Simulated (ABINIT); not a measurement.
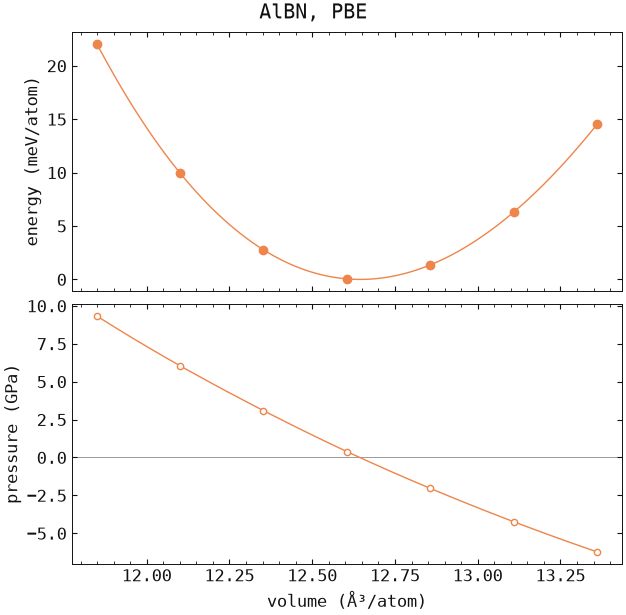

The picture above shows the energy and pressure against volume for AlBN, space group P4/mmm (No. 123) (cell built by us, not taken from a database).

Structure:
```xyz
3
Lattice="2.6456 0.0000 0.0000 0.0000 2.6456 0.0000 0.0000 0.0000 5.4026" Properties=species:S:1:pos:R:3 pbc="T T T"
Al    1.3228    1.3228    0.0000
B     1.3228    1.3228    2.7013
N     0.0000    0.0000    0.0000
```

How it was computed, with ABINIT 10.8.3: plane-wave DFT, no spin polarisation; energies at scaled volumes of the given cell, shape and fractions fixed, counted from the fit's minimum, third-order Birch-Murnaghan fit. Level: PBE.

```
         setting                      value
          k mesh                    10×10×5
     occupations                Fermi–Dirac
  smearing width                    0.05 eV
      potentials           JTH PAW PBE v2.0
     wave cutoff                   707.5 eV
program settings  ecut fine grid 1306.15 eV
```

### Give the fitted equation-of-state parameters.

A third-order Birch–Murnaghan fit gives V0 = 12.64 Å³/atom, B0 = 126 GPa and B′ = 4.2.

### How does the pressure vary with volume?

It falls from 9.34 GPa at volume 11.85 Å³/atom to −6.23 GPa at 13.36 Å³/atom, and changes sign near 12.65 Å³/atom.

Caveats: pressures at fixed basis lie under the slope of the energies; shape and atomic fractions are frozen while scaling, which makes layered, chain and framework solids too stiff.

The computed values:

```csv
volume (Å³/atom),energy (meV/atom),pressure (GPa)
11.85,22.07,9.34
12.10,9.96,6.05
12.35,2.76,3.09
12.60,0.02,0.39
12.86,1.39,-2.04
13.11,6.33,-4.24
13.36,14.56,-6.23
```

The PBE equation of state behind this (3 atoms in its input) took 3.1 min on one thread of Arm Neoverse V1. Command: `abinit run.abi > log 2>&1`. The host was shared with other jobs.
